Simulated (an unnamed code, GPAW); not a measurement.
# A Ga chain with one P atom in line: relaxation, then transmission at several levels, part 2 of 3

Aim: the conductance of a Ga chain with one P atom in line after relaxation, and whether geometry, basis or functional moves it most.

GPAW 26.7.0 and the unnamed code; unnamed-code plane waves; relaxation of the junction with the lead ends held (the session's first sound run).

So far. Step 2 (Relaxing the atoms): The relaxation lowered the energy of the cell by 0.719 eV.

### 3. Plane waves, PBE

Plane waves give the reference curve, free of the bias of atom-centred orbitals.

This step: unnamed-code plane waves; Landauer transmission by layers, zero bias (unnamed code).

Contents of input.yaml:

```yaml
crystal:
  lattice:
    - [9.0, 0.0, 0.0]
    - [0.0, 9.0, 0.0]
    - [0.0, 0.0, 32.5716]
  atoms:
    - { symbol: Ga, position: [0.5, 0.5, 0.0391445308] }
    - { symbol: Ga, position: [0.5, 0.5, 0.1174335925] }
    - { symbol: Ga, position: [0.5, 0.5, 0.1957226541] }
    - { symbol: Ga, position: [0.5, 0.5, 0.2740117157] }
    - { symbol: Ga, position: [0.5883974568, 0.4286777537, 0.3553471355] }
    - { symbol: Ga, position: [0.5179421414, 0.4888814326, 0.4408272271] }
    - { symbol: P, position: [0.6090078823, 0.4234713723, 0.5032156317] }
    - { symbol: Ga, position: [0.516762481, 0.4918017822, 0.5644418925] }
    - { symbol: Ga, position: [0.4557743278, 0.609981692, 0.6450345307] }
    - { symbol: Ga, position: [0.5, 0.5, 0.7259882843] }
    - { symbol: Ga, position: [0.5, 0.5, 0.8042773459] }
    - { symbol: Ga, position: [0.5, 0.5, 0.8825664075] }
    - { symbol: Ga, position: [0.5, 0.5, 0.9608554692] }
kpoints:
  mp_grid: { grid: [1, 1, 3] }
hamiltonian:
  xc: pbe
scf:
  occupations: { method: fermi_dirac, width: 0.1 }
output:
  transmission:
    leads: [[0, 1]]
    e_range: [-2, 2]
    de: 0.025
    kmesh: [1, 1]
    reduced_basis: true
  write_potential: true
  write_density: true
  volumetric_format: npy
```

Started as:

```sh
> dft run input.yaml --threads 4 --pin off --max-ram 8192MiB --backend cpu --events-out ev --progress --plain --runs-dir out
```

Numbers of over 12 decimals in the logs are rounded to 6 here.

The log of the run:

```text
[...]
Crystal: 13 atoms, lattice volume = 2638.300 Å³
Basis set: ecut = 420 eV, 51505 PW (Γ)
Bands: 97, of which v1, the nominal top of the filled ones, is band 81 counted from 1 (80 counted from 0)
Symmetry: 1 space group operations
[...]
k-points: 2 of 3 (time reversal used)
[...]
SCF iter   1: F=—  HF=-46136.767667 eV  |F-HF|=—  |Δ(HF+E_count)|=         —  Δρ=2.21e-3  dr2=2.03e0  ethr=1.77e-3  ⟨swp⟩=7.5  Hψ=715  notcnv=0
[...]
SCF iter  12: F=-46136.649491 eV  HF=-46136.649491 eV  |F-HF|=2.04e-8  |Δ(HF+E_count)|=   1.50e-8  Δρ=6.58e-7  dr2=3.59e-8  ethr=6.21e-11  ⟨swp⟩=8.5  Hψ=520  notcnv=0
SCF 1 converged in 12 iterations: F = -46136.649491 eV  dr2 = 3.59e-8
[...]
transmission: 41 of 246 steps passed
transmission: 82 of 246 steps passed
[...]
transmission: 246 of 246 steps passed
WARN: The output density's exchange-correlation potential varies sharply where the density is thin. Do not read a vacuum level from v_tot or v_xc, or from such a field of the output density. On a cell that repeats whose density bears no net charge and no dipole along the vacuum's axis use v_es (v_loc + v_h of the components); under efield.dipole_correction with no amplitude use v_es + v_field, which holds any externa [...]
SCF converged after 12 iterations
Free energy (F): -46136.649491 eV
[...]
Internal energy: -46135.985737 eV  (E = F + TS)
E sigma→0 (E₀):  -46136.317614 eV
Entropy (-TS):   -0.663754 eV (-51.058 meV/atom)
Fermi energy:    -2.538671 eV
[...]
--- Band table (eV) ---
  k-point 0: bands = [... 77 lower, -2.7563, -2.7367, -2.6251, -2.5490, -2.4210, -2.3740, -2.2579, -2.0896, ... 12 higher]
  k-point 1: bands = [... 77 lower, -2.7586, -2.7386, -2.6164, -2.5473, -2.4460, -2.3932, -2.2298, -2.0659, ... 12 higher]
--- Transmission ---
  basis      : 717 plane waves across, 41 finite elements along
  points     : 1, standing for a mesh of 1 x 1
  filling    : by the input's occupations and mesh, since the crystals that have channels conduct as metals do. If one of these is a semiconductor, that mesh has misplaced its level
  energies   : 161 from -2.000000 to 2.000000 eV about the Fermi level, 0.025000 eV apart; the leads are filled to 0.000000 eV, and channels, transmission and decay are at 0.000000 eV
  crystal 0  : Ga1, at the sites [0, 1], period 2.5500 Å, over 20.40 Å; its Hamiltonian steps by up to 44.7 meV: too much for a lead, lay more layers or, if its atoms are ordered, name the step of that order
    offset         : up to 0.0000 Å between an atom of the period and one for which it stands
    filled         : 47.4 meV over the level at which it is neutral
    channels       : 3.000000e0 a spin
    conductance    : 2.8696e14 S/m² at 300 K; may be off by some 0.0 % by where its bands' edges are placed, 0.0 % from the distance to neutral
  junction   : crystal 0 to crystal 0, 0.70 to 30.72 Å
    transmission   : 1.717132e-1 a spin
    error estimate : 3.293097e-5 a spin from the reduction of the transverse basis, at the most 6.096162e-3 at -1.100000 eV
    conductance    : 1.6323e13 S/m² at 300 K (1.6323e13 on every other energy)
    error estimate : 0.0 % from the energy spacing and 0.0 % from band edges of the leads and from resonances (wavevectors taken as independent; lower de), 0.0 % from the reduction of the transverse basis, 23.8 % from the steps of its leads' Hamiltonians or their offsets (lay more layers), 13.4 % from the distance to neutral
    resistance     : 5.7779e-2 Ω µm² beyond half of each lead's own
```

Elapsed: 78 s, on 4 threads of Intel Xeon Platinum 8375C at 2.90GHz (Ice Lake), shared host; peak memory 2.7 GiB; 4.3 min of CPU time.

Reading the cycles: dr2 is the Hartree energy of the density residual (eV), the measure of convergence; HF is the Harris–Foulkes estimate of the energy, which meets the free energy F at convergence.

Numbers from this step:

* lead level: 0 eV from the Fermi level
* transmission at the Fermi level (one spin): 0.1717
* open channels of the lead at the Fermi level (one spin): 3
* step of the potential along the lead: 44.7 meV
* offset of the lead: 0 Å
* filling of the lead less its bulk value, in size: 47.4 meV
* conductance: 0.1706 G₀

One spin. The transmission, zone mean by energy, zero at the Fermi level:

```tsv
energy (eV)	transmission, zone mean
-2.0000	0.0519
-1.7500	0.0479
-1.5000	0
-1.4250	0.445
-1.2500	0.0224
-1.1000	0.245
-1.0000	0.0782
-0.7500	0.0260
-0.5000	0.00738
-0.2500	0.0246
0.0000	0.172
0.2500	0.294
0.5000	0.579
0.7500	0.978
1.0000	1.30
1.2500	1.52
1.5000	1.61
1.7500	1.73
2.0000	1.97
```

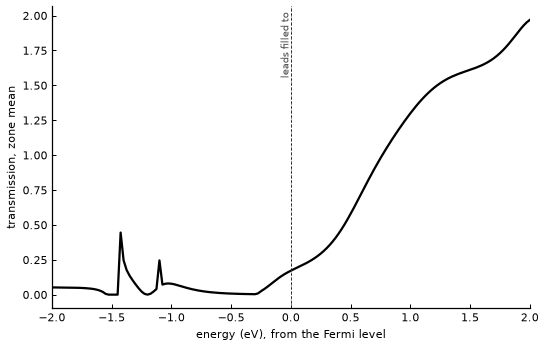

Transmission, zone mean against energy.

One spin. Table of open channels, zone mean by energy, zero at the Fermi level:

```tsv
energy (eV)	open channels, zone mean
-2.000	1
-1.800	1
-1.600	1
-1.400	1
-1.200	1
-1.000	1
-0.800	1
-0.600	1
-0.400	1
-0.200	3
0.000	3
0.200	3
0.400	3
0.600	3
0.800	3
1.000	3
1.200	3
1.400	3
1.600	3
1.800	3
2.000	3
```

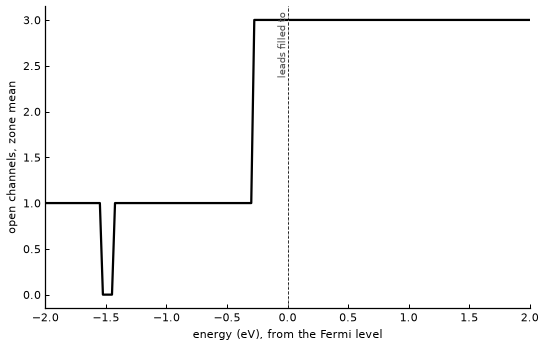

Open channels, zone mean against energy.

Crystal 0, spin -, k parallel (0, 0); distinct values, listed up to 1.5 1/Å. Table of Im kz of the slowest decaying states by energy, zero at the Fermi level:

```tsv
energy (eV)	decay 1 (Å⁻¹)	decay 2 (Å⁻¹)	decay 3 (Å⁻¹)	decay 4 (Å⁻¹)
-2.000	0.641	0.642	1.14	1.27
-1.500	0.00511	0.542	0.543	1.08
-1.000	0.418	0.419	1.01	1.16
-0.500	0.232	0.234	0.946	1.10
0.000	0.873	1.04	1.15	1.15
0.500	0.793	0.972	1.10	1.10
1.000	0.704	0.902	1.04	1.04
1.500	0.602	0.825	0.971	0.975
2.000	0.479	0.741	0.900	0.907
```

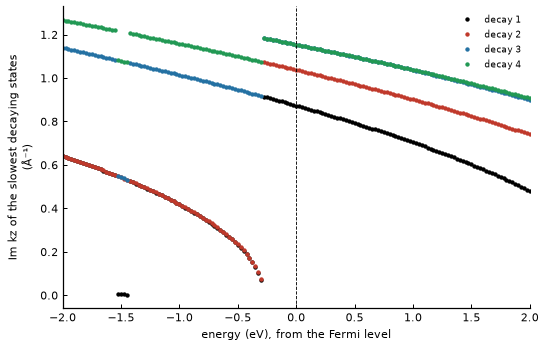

Im kz of the slowest decaying states against energy.

Crystal 0, spin -, k parallel (0, 0). Re kz of states that move upwards against energy, zero at the Fermi level:

```tsv
energy (eV)	channel 1 (Å⁻¹)	channel 2 (Å⁻¹)	channel 3 (Å⁻¹)
-2.000	1.18	-	-
-1.500	-	-	-
-1.000	-1.18	-	-
-0.500	-1.13	-	-
0.000	-1.09	0.262	0.264
0.500	-1.04	0.440	0.441
1.000	-0.998	0.567	0.567
1.500	-0.956	0.671	0.672
2.000	-0.914	0.764	0.764
```

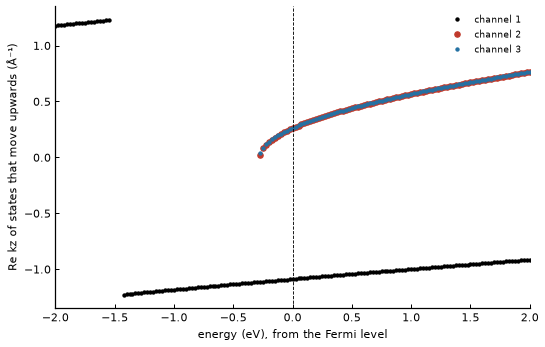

Re kz of states that move upwards against energy.

The electrostatic potential energy of an electron (with the applied field's), less the Fermi level, planar mean oscillates, so the rows of the table below give means over windows of 2.61 Å about each position, cut where the curve ends. Its maxima inside the range that stand out by 2 % of the span (Å: eV): 2.6: 3.62, 5.1: 3.63, 7.7: 3.51, 10.3: 3.37, 13.0: 3.52, 15.5: 3.73, 17.4: 3.67, 19.7: 3.44, 22.3: 3.39, 24.9: 3.50, 27.5: 3.63, 30.0: 3.63. Its minima: 1.3: 2.61, 3.8: 2.63, 6.4: 2.59, 9.0: 2.41, 11.6: 2.29, 14.3: 2.65, 16.4: 2.61, 18.5: 2.64, 21.0: 2.33, 23.6: 2.42, 26.2: 2.59, 28.8: 2.63, 31.3: 2.61.

Table of electrostatic potential energy of an electron (with the applied field's), less the Fermi level, planar mean by z; means over each step:

```tsv
z (Å)	electrostatic potential energy of an electron (with the applied field's), less the Fermi level, planar mean (eV)
1.30	3.11
3.92	3.12
6.53	3.07
9.14	2.91
11.75	2.83
14.36	3.15
16.97	3.12
19.58	2.96
22.19	2.88
24.80	2.97
27.41	3.09
30.02	3.10
```

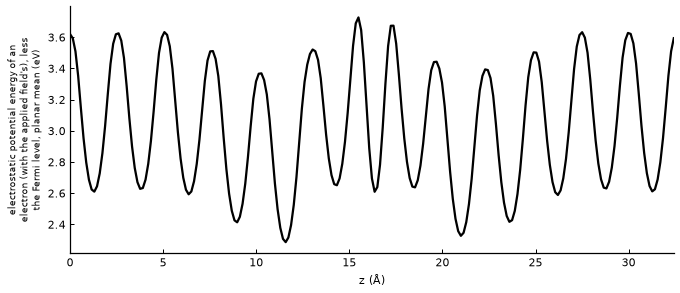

Electrostatic potential energy of an electron (with the applied field's), less the Fermi level, planar mean against z.

The valence density, planar mean oscillates, so the rows of the table below give means over windows of 2.61 Å about each position, cut where the curve ends. Its maxima inside the range that stand out by 2 % of the span (Å: e/Å³): 1.3: 0.215, 3.8: 0.209, 6.4: 0.217, 9.0: 0.211, 11.6: 0.216, 14.3: 0.214, 16.6: 0.0360, 18.4: 0.216, 21.0: 0.215, 23.6: 0.211, 26.2: 0.217, 28.8: 0.209, 31.3: 0.215. Its minima: 2.6: 0.0138, 5.1: 0.0139, 7.7: 0.0137, 10.3: 0.0118, 12.9: 0.0103, 15.2: 0.0244, 17.5: 0.0253, 19.7: 0.0119, 22.3: 0.0120, 24.9: 0.0136, 27.5: 0.0139, 30.0: 0.0138.

Table of valence density, planar mean by z; means over each step:

```tsv
z (Å)	valence density, planar mean (e/Å³)
1.30	0.0618
3.92	0.0619
6.53	0.0620
9.14	0.0613
11.75	0.0604
14.36	0.0637
16.97	0.0440
19.58	0.0600
22.19	0.0597
24.80	0.0656
27.41	0.0661
30.02	0.0661
```

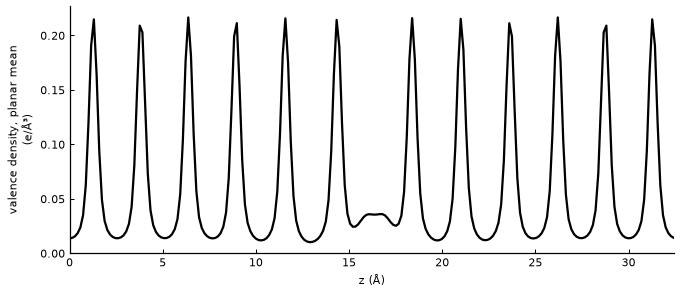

Valence density, planar mean against z.

The largest of the program's own error estimates on the conductance is 24 %. T at the Fermi level is 0.172; the potential still steps by 44.7 meV from one lead period to the next, more than the program accepts for a lead, so the cell is too short for a firm reference, and the program's own error estimates apply.

### 4. GPAW, dzp

Localised orbitals split the wire into layers that couple to their neighbours alone, which is what the Green's function method needs; double zeta with polarisation is the usual level for numbers.

This step: GPAW LCAO, PAW setups; Landauer transmission from Green's functions with principal layers (ASE), zero bias (GPAW 26.7.0).

Contents of run.py:

```python
import json
import numpy as np
from ase import Atoms
from ase.transport.calculators import TransportCalculator
from gpaw import GPAW, FermiDirac
from gpaw.lcao.tools import get_lcao_hamiltonian
from scipy.linalg import eigh

# The junction with lead layers at both ends, along the third cell vector
device = Atoms(
    ['Ga', 'Ga', 'Ga', 'Ga', 'Ga', 'Ga', 'P', 'Ga', 'Ga', 'Ga', 'Ga', 'Ga', 'Ga'],
    positions=[
        [4.50000, 4.50000, 1.27500],
        [4.50000, 4.50000, 3.82500],
        [4.50000, 4.50000, 6.37500],
        [4.50000, 4.50000, 8.92500],
        [5.29558, 3.85810, 11.57422],
        [4.66148, 4.39993, 14.35845],
        [5.48107, 3.81124, 16.39054],
        [4.65086, 4.42622, 18.38478],
        [4.10197, 5.48984, 21.00981],
        [4.50000, 4.50000, 23.64660],
        [4.50000, 4.50000, 26.19660],
        [4.50000, 4.50000, 28.74660],
        [4.50000, 4.50000, 31.29660]],
    cell=[[9.0, 0.0, 0.0], [0.0, 9.0, 0.0], [0.0, 0.0, 32.5716]],
    pbc=True)

# One principal layer of the lead: the first 3 atoms of the device
lead = Atoms(
    ['Ga', 'Ga', 'Ga'],
    positions=[
        [4.50000, 4.50000, 1.27500],
        [4.50000, 4.50000, 3.82500],
        [4.50000, 4.50000, 6.37500]],
    cell=[[9.0, 0.0, 0.0], [0.0, 9.0, 0.0], [0.0, 0.0, 7.65]],
    pbc=True)

settings = dict(mode='lcao', basis='dzp', xc='PBE', h=0.2,
                occupations=FermiDirac(0.1), maxiter=250,
                mixer=dict(beta=0.1, nmaxold=8, weight=100.0),
                convergence=dict(density=0.0001))
energies = np.arange(-2, 2 + 1e-9, 0.025)
eta = 0.0001
n1, n2 = 1, 1
# k and -k transmit alike, so half of the mesh across the current serves
mesh = [(i, j) for i in range(n1) for j in range(n2) if (i, j) <= (-i % n1, -j % n2)]
weights = np.array([1 if (i, j) == (-i % n1, -j % n2) else 2 for i, j in mesh]) / (n1 * n2)

# [... helper functions left out ...]
fermi_lead = ground_state(lead, (1, 1, 15), 'lead.txt')
fermi_device = ground_state(device, (1, 1, 3), 'device.txt')
# [... loop over the mesh left out, but for ...]
        # Shift the lead onto the potential of the device's first layer
        shift = ((H[:, 0, 0] - H0[:, 0, 0]) / S0[0, 0]).real.mean()
# [...]
kT = 8.617333e-5 * 300
bias = [0.1, 0.2, 0.5, 1.0, 1.5, 2.0]
# [... integrals and printing left out ...]
```

Started as:

```sh
> OMP_NUM_THREADS=1 OPENBLAS_NUM_THREADS=1 python run.py
```

The log of the run:

```text
basis functions: device 169, principal layer 39
Fermi level: lead -2.8498 eV, device -2.7713 eV; lead shifted by -0.0306 eV
largest coupling past the next layer 6.03e-05 eV, largest misfit of the first layer 0.048 eV
  E-E_F (eV)   T (one spin)  [channel counts left out]
    -2.000    5.8486e-02
    -1.975    5.8472e-02
    -1.950    5.8504e-02
    -1.925    5.8574e-02
    -1.900    5.8673e-02
    -1.875    5.8789e-02
    -1.850    5.8905e-02
    -1.825    5.9000e-02
    -1.800    5.9046e-02
    -1.775    5.9001e-02
    -1.750    5.8811e-02
    -1.725    5.8397e-02
    -1.700    5.7646e-02
    -1.675    5.6388e-02
    -1.650    5.4362e-02
    -1.625    5.1140e-02
[...]
1.825    2.0133e+00
     1.850    2.0447e+00
     1.875    2.0774e+00
     1.900    2.1107e+00
     1.925    2.1441e+00
     1.950    2.1767e+00
     1.975    2.2077e+00
     2.000    2.2359e+00
conductance at 300 K: 0.18015 G0 a cell; thermopower -19.66 uV/K
current from the zero-bias T(E) at 0.1 V: 1.3912 uA
current from the zero-bias T(E) at 0.2 V: 2.7564 uA
current from the zero-bias T(E) at 0.5 V: 6.6514 uA
current from the zero-bias T(E) at 1.0 V: 15.345 uA
current from the zero-bias T(E) at 1.5 V: 31.541 uA
current from the zero-bias T(E) at 2.0 V: 55.787 uA
```

This step gave:

```
conductance                                    : 0.1802 G₀
thermopower                                    : -19.66 μV/K
largest coupling past the next principal layer : 6.03e-5 eV
largest misfit of the first principal layer    : 0.04807 eV
shift that aligns the lead                     : -0.03063 eV
basis functions of the junction                : 169
basis functions of a principal layer           : 39
transmission at the Fermi level (one spin)     : 0.1819
```

One spin. Table of transmission, zone mean by energy, zero at the Fermi level:

```tsv
energy (eV)	transmission, zone mean
-2.000	0.0585
-1.800	0.0590
-1.600	0.0460
-1.450	0.324
-1.400	0.149
-1.200	0.00165
-1.000	0.0742
-0.800	0.0317
-0.600	0.0115
-0.400	0.00467
-0.200	0.0520
0.000	0.182
0.200	0.272
0.400	0.458
0.600	0.781
0.800	1.10
1.000	1.37
1.200	1.57
1.400	1.70
1.600	1.81
1.800	1.98
2.000	2.24
```

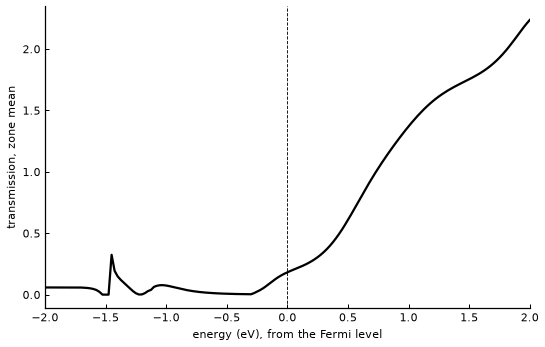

Transmission, zone mean against energy.

Not self-consistent under bias; the bias window is split evenly. The current through one cell, from the zero-bias transmission by bias:

```tsv
bias (V)	current through one cell, from the zero-bias transmission (μA)
0.100	1.39
0.200	2.76
0.500	6.65
1.000	15.3
1.500	31.5
2.000	55.8
```

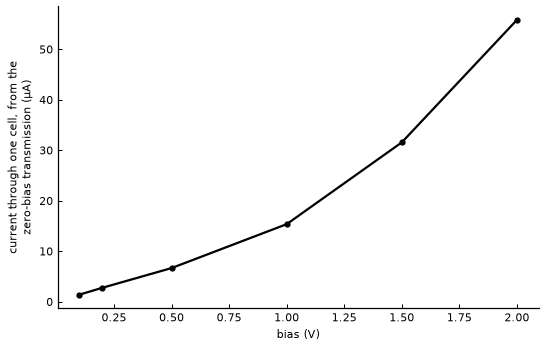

Current through one cell, from the zero-bias transmission against bias.

Transmission of the three most open eigenchannels against energy, zero at the Fermi level:

```tsv
energy (eV)	channel 1	channel 2	channel 3
-2.000	0.0585	0	0
-1.800	0.0590	0	0
-1.600	0.0460	0	0
-1.400	0.149	0	0
-1.200	0.00165	0	0
-1.000	0.0742	0	0
-0.800	0.0317	0	0
-0.600	0.0115	0	0
-0.400	0.00467	5.6e-12	0
-0.200	0.0314	0.0150	0.00560
0.000	0.0953	0.0627	0.0239
0.200	0.134	0.0940	0.0447
0.400	0.236	0.134	0.0873
0.600	0.410	0.222	0.149
0.800	0.508	0.367	0.229
1.000	0.610	0.434	0.326
1.200	0.742	0.428	0.405
1.400	0.808	0.474	0.421
1.600	0.833	0.526	0.451
1.800	0.847	0.682	0.454
2.000	0.965	0.803	0.468
```

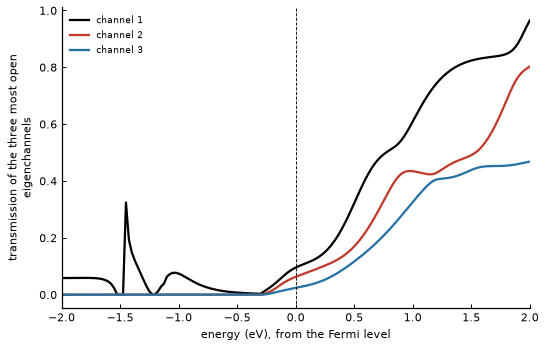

Transmission of the three most open eigenchannels, plotted against energy.

At the Fermi level T is 0.182 against 0.172 in plane waves. Couplings past the next layer reach 6.0e-5 eV, small enough to drop; the matrix elements of the cell's first layer differ from the bulk lead's by up to 0.048 eV. That layer keeps its own values in the calculation, and only beyond it is the lead taken as perfect. The Fermi levels of lead and junction count from different zeros of potential, one for each periodic cell; with both set to zero, the small remaining shift is what aligns them. By hand: G = 0.1802 × 77.48 μS = 14.0 μS, a resistance of 71.6 kΩ; at 0.1 V a linear junction would pass 1.40 μA, and the integral over the bias window gives 1.39 μA. Mott's formula, S = -(π²/3)(k_B²T/e) d ln T/dE, has the prefactor 7.33 μV/K·eV at 300 K; T = 0.1701 at -0.025 eV and 0.1927 at 0.025 eV give a slope of 2.49 per eV and S = -18.3 μV/K, beside -19.7 μV/K from the thermal integral, which interpolates the same grid.

### 5. GPAW, szp: basis = "szp(dzp)"

One radial function a shell plus polarisation makes the matrices smaller; the question is what that costs.

run.py: that of step 4 with these lines changed.

```diff
@@ -38,3 +38,3 @@
 
-settings = dict(mode='lcao', basis='dzp', xc='PBE', h=0.2,
+settings = dict(mode='lcao', basis='szp(dzp)', xc='PBE', h=0.2,
                 occupations=FermiDirac(0.1), maxiter=250,
```

The log of the run:

```text
basis functions: device 117, principal layer 27
Fermi level: lead -3.1746 eV, device -3.0494 eV; lead shifted by -0.0338 eV
largest coupling past the next layer 5.81e-05 eV, largest misfit of the first layer 0.057 eV
  E-E_F (eV)   T (one spin)  channels
    -2.000    4.9190e-02    1.0000
    -1.975    4.7693e-02    1.0000
    -1.950    4.5988e-02    1.0000
[...]
1.975    2.2165e+00    3.0000
     2.000    2.2457e+00    3.0000
conductance at 300 K: 0.18539 G0 a cell; thermopower -18.95 uV/K
current from the zero-bias T(E) at 0.1 V: 1.4301 uA
current from the zero-bias T(E) at 0.2 V: 2.8241 uA
current from the zero-bias T(E) at 0.5 V: 6.7122 uA
current from the zero-bias T(E) at 1.0 V: 15.532 uA
current from the zero-bias T(E) at 1.5 V: 32.144 uA
current from the zero-bias T(E) at 2.0 V: 56.436 uA
```

This step gave:

| Item | Value |
| --- | --- |
| conductance | 0.1854 G₀ |
| thermopower | -18.95 μV/K |
| largest coupling past the next principal layer | 5.81e-5 eV |
| largest misfit of the first principal layer | 0.05742 eV |
| shift that aligns the lead | -0.03385 eV |
| basis functions of the junction | 117 |
| basis functions of a principal layer | 27 |
| transmission at the Fermi level (one spin) | 0.1878 |

The conductance, 0.185 G₀, lies 2.9 % above that of the dzp run.

(Part 2 of 3 ends here.)

[Logs are printed without paths, hosts, clocks, repeated set-up lines and the standing remarks that a program may print on its own settings, such as how far it seeks lower states.]

[Hosts, paths, dates, database ids (printed as entryN), source tags and the programs' standing remarks are cut or masked in the printed files.]
